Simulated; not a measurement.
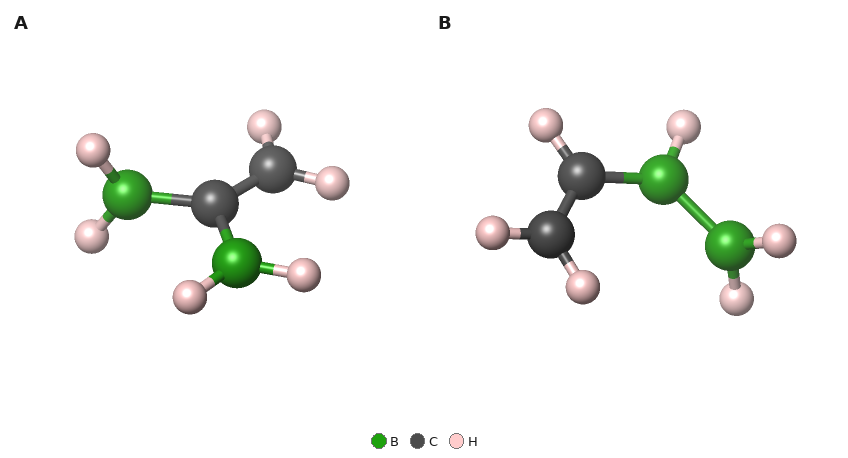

2 stationary structures of one formula. Geometries: PBE0-D4/def2-TZVP. Electronic energies: RHF-CCSD(T) (frozen core)/def2-TZVPP, without zero-point energy. No frequency run is at hand to confirm each as a minimum. Each is one conformer, not always the lowest.

> Which structure is the most stable?

A is lowest; B lies 3.6 kcal/mol above it.

Cost: two timed runs behind this (CCSD(T)/def2-TZVPP; inputs of 10 atoms) took 28 s of wall time each, on 2 threads of Intel Xeon 6975P-C. The hosts were shared, so the times are rough. The program was a development build.
